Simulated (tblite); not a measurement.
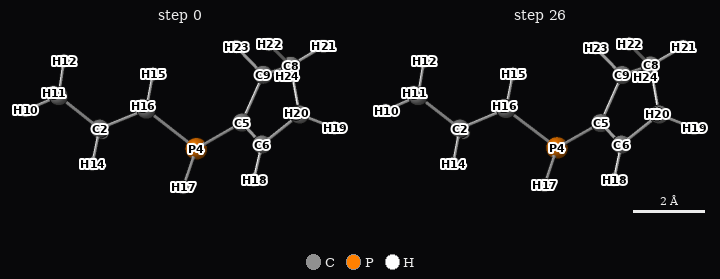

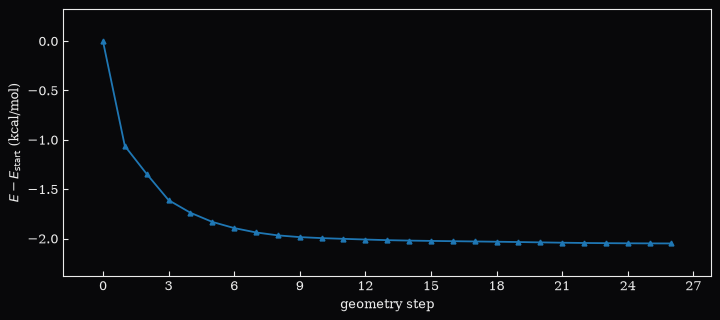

First and last geometry of a relaxation of C$_{8}$H$_{15}$P, with the history of the run. Style: ball-and-stick. Shown at a tilt.

These are results of GFN2-xTB geometry optimisation, gas phase (tblite 0.8.0), not measurements. 

**Read the history and describe the run.**

It converged. The largest move after the best rigid fit is that of an H atom, 0.082 Å. By element the largest moves are H 0.082 Å, P 0.063 Å, C 0.044 Å. Among the contacts that change: C–P 1.842 → 1.868 Å, H–P 1.425 → 1.401 Å, C–H 1.106 → 1.087 Å, C–C 1.542 → 1.525 Å. Among the angles between lasting bonds that change: C–P–H 99.1° → 94.8°, P–C–C 124.1° → 127.3°, P–C–C 124.0° → 121.2°. Over 26 geometry steps the energy falls by 2.05 kcal/mol.
